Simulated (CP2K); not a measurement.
# AM1 run of CH3AlF2 (SMILES F[CH](F)[AlH2])

What is the vertical electron affinity of CH3AlF2 at AM1? 

The calculation is run with CP2K 2026.2.

2 further runs of the same task are left out: 1 that didn't finish, 1 set aside as unsound or not needed.

**1. The structure to begin with**

CH3AlF2: 7 atoms, total charge 0, spin state singlet. As SMILES, `F[CH](F)[AlH2]`. The shape is that of a PBE0-D4/def2-TZVP optimisation.

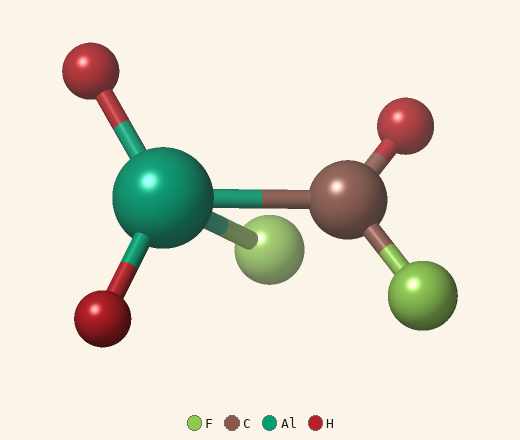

The structure, seen from a chosen angle (fluorine green, carbon brown, aluminium teal, hydrogen red).

**2. The energy at AM1**

File job.inp:

```
&GLOBAL
   PROJECT_NAME job
   RUN_TYPE ENERGY
   PRINT_LEVEL MEDIUM
&END GLOBAL

&FORCE_EVAL
   METHOD QUICKSTEP
   &DFT
      &QS
         METHOD AM1
         EPS_DEFAULT 1.0E-10
         &SE
            &COULOMB
               CUTOFF [angstrom] 50
               RC_RANGE [angstrom] 0
            &END COULOMB
            &EXCHANGE
               CUTOFF [angstrom] 50
               RC_RANGE [angstrom] 0
            &END EXCHANGE
         &END SE
      &END QS
      # isolated system
      &POISSON
         PERIODIC NONE
         POISSON_SOLVER ANALYTIC
      &END POISSON
      # self-consistent field
      &SCF
         SCF_GUESS ATOMIC
         EPS_SCF 1.0E-07
         MAX_SCF 150
         ADDED_MOS 2
         &DIAGONALIZATION
            ALGORITHM STANDARD
         &END DIAGONALIZATION
         &MIXING
            METHOD DIRECT_P_MIXING
            ALPHA 0.4
         &END MIXING
      &END SCF
      &PRINT
         &MOMENTS
            PERIODIC F
            REFERENCE COM
            MAX_MOMENT 1
         &END MOMENTS
         &MO ON
            ENERGIES T
            OCCUPATION_NUMBERS T
            NDIGITS 6
            &EACH
               QS_SCF 0
            &END EACH
            ADD_LAST NUMERIC
         &END MO
         &HIRSHFELD OFF
         &END HIRSHFELD
      &END PRINT
   &END DFT
   &SUBSYS
      # box in angstrom
      &CELL
         ABC 16 14.3 15.8
         PERIODIC NONE
      &END CELL
      &COORD
         F      0.566400    -0.559400     1.835800
         C      0.747200    -0.159800     0.579900
         F      0.082600    -1.251900    -0.301400
         Al    -0.702200     0.528300    -0.561300
         H      1.801200    -0.277700     0.321100
         H     -2.150600     0.570400     0.060000
         H     -0.283400     1.082000    -1.979700
      &END COORD
      &TOPOLOGY
         &CENTER_COORDINATES
         &END CENTER_COORDINATES
      &END TOPOLOGY
   &END SUBSYS
&END FORCE_EVAL
```

Command:

```sh
OMP_NUM_THREADS=1 cp2k.psmp -i job.inp -o job.out
```

Standard output:

```text
CP2K| version string:                                       CP2K version 2026.2
[...]
 GLOBAL| Method name                                                        CP2K
[...]
 GLOBAL| Run type                                                         ENERGY
[...]
                             - Atoms:                                          7
[...]
                             - Spherical basis functions:                     19
[...]
 Number of electrons:                                                         24
[...]
     1 P_Mix/Diag. 0.40E+00    0.0     0.78014041       -39.3823008502 -3.94E+01
[...]
    22 DIIS/Diag.  0.63E-07    0.0     0.00000009       -43.6766375433 -1.35E-13
  *** SCF run converged in    22 steps ***
  Core-core repulsion energy [eV]:                           1411.96494440462220
  Core Hamiltonian energy [eV]:                             -1955.20809693225760
  Two-electron integral energy [eV]:                        -1290.51719445582376
  Electronic energy [eV]:                                   -2600.46669416016948
  Total energy [eV]:                                        -1188.50174975554728
  Atomic reference energy [eV]:                              1185.28092442780166
  Heat of formation [kcal/mol]:                               -74.27400241338329
[...]
 SE_DIPOLE| Moment [Debye]         -0.91475235      -0.22998505       0.49629310
 SE_DIPOLE| Derivative [a.u.]       0.00000000       0.00000000       0.00000000
 ENERGY| Total FORCE_EVAL ( QS ) energy [hartree]            -43.676637543341634
[...]
```

Run time: 0.84 s. Hardware: 1 thread of Intel Xeon Platinum 8488C (Sapphire Rapids), shared host; peak memory 0.18 GiB.

**3. The doublet anion at the same level**

File mol.inp:

```
&FORCE_EVAL
  METHOD QUICKSTEP
  &DFT
    CHARGE -1
    MULTIPLICITY 2
    UNRESTRICTED_KOHN_SHAM T
    &QS
      METHOD AM1
      EPS_DEFAULT 1.0E-10
      &SE
        &COULOMB
          CUTOFF [angstrom] 50
          RC_RANGE [angstrom] 0
        &END COULOMB
        &EXCHANGE
          CUTOFF [angstrom] 50
          RC_RANGE [angstrom] 0
        &END EXCHANGE
      &END SE
    &END QS
    &POISSON
      PERIODIC NONE
      POISSON_SOLVER ANALYTIC
    &END POISSON
    &SCF
      SCF_GUESS ATOMIC
      EPS_SCF 1.0E-07
      MAX_SCF 50
      &OT ON
        MINIMIZER DIIS
        PRECONDITIONER FULL_ALL
      &END OT
      &OUTER_SCF
        EPS_SCF 1.0E-07
        MAX_SCF 5
      &END OUTER_SCF
    &END SCF
    &PRINT
      &MOMENTS
        PERIODIC F
        REFERENCE COM
        MAX_MOMENT 1
      &END MOMENTS
      &MO_CUBES
        NLUMO 3
        NHOMO -1
        WRITE_CUBE F
      &END MO_CUBES
      &HIRSHFELD OFF
      &END HIRSHFELD
    &END PRINT
  &END DFT
  &SUBSYS
    &CELL
      ABC [angstrom] 16 14.3 15.8
      PERIODIC NONE
    &END CELL
    &COORD
      F      0.566400    -0.559400     1.835800
      C      0.747200    -0.159800     0.579900
      F      0.082600    -1.251900    -0.301400
      Al    -0.702200     0.528300    -0.561300
      H      1.801200    -0.277700     0.321100
      H     -2.150600     0.570400     0.060000
      H     -0.283400     1.082000    -1.979700
    &END COORD
    &TOPOLOGY
      &CENTER_COORDINATES
      &END CENTER_COORDINATES
    &END TOPOLOGY
  &END SUBSYS
&END FORCE_EVAL
&GLOBAL
  PROJECT_NAME mol
  RUN_TYPE ENERGY
  PRINT_LEVEL MEDIUM
&END GLOBAL
```

Command:

```sh
OMP_NUM_THREADS=1 cp2k.psmp -i mol.inp -o mol.out
```

Standard output:

```text
CP2K| version string:                                       CP2K version 2026.2
[...]
 GLOBAL| Method name                                                        CP2K
[...]
 GLOBAL| Run type                                                         ENERGY
[...]
                             - Atoms:                                          7
[...]
                             - Spherical basis functions:                     19
[...]
 Number of electrons:                                                         13
[...]
     1 OT DIIS     0.15E+00    0.0     0.17678836       -40.1276300644 -4.01E+01
[...]
    12 OT DIIS     0.15E+00    0.0     0.00000010       -43.6922286560 -3.84E-12
  *** SCF run converged in    12 steps ***
  Core-core repulsion energy [eV]:                           1411.96494440462220
  Core Hamiltonian energy [eV]:                             -1976.03566813992620
  Two-electron integral energy [eV]:                        -1249.71056354384564
  Electronic energy [eV]:                                   -2600.89094991184902
  Total energy [eV]:                                        -1188.92600550722682
  Atomic reference energy [eV]:                              1185.28092442780166
  Heat of formation [kcal/mol]:                               -84.05757324309927
[...]
 SE_DIPOLE| Moment [Debye]         -3.29379200       3.61107243      -2.32544648
 SE_DIPOLE| Derivative [a.u.]       0.00000000       0.00000000       0.00000000
 *** WARNING in qs_scf_post_se.F:140 :: Printing of MO cube files not ***
 *** implemented for Semi-Empirical method.                           ***
 ENERGY| Total FORCE_EVAL ( QS ) energy [hartree]            -43.692228656014038
[...]
```

Run time: 1.6 s. Hardware: 1 thread of Intel Xeon Platinum 8488C (Sapphire Rapids), shared host; peak memory 0.19 GiB.

**4. What came out**

At AM1:

| quantity | value |
| --- | --- |
| singlet CH3AlF2: total energy | -43.67664 Eh |
| singlet CH3AlF2: dipole moment | 1.07 D |
| singlet CH3AlF2: HOMO energy | -10.70 eV |
| singlet CH3AlF2: LUMO energy | -0.25 eV |
| singlet CH3AlF2: HOMO–LUMO gap | 10.46 eV |
| singlet CH3AlF2: heat of formation | -74.3 kcal/mol |
| doublet anion: total energy | -43.69223 Eh |
| doublet anion: heat of formation | -84.1 kcal/mol |
| vertical electron affinity (to the doublet anion) | 0.424 eV |

In words: At fixed nuclei the extra electron is bound by 0.42 eV (9.8 kcal/mol). A minimal valence basis can't be trusted even for the sign of an electron affinity.
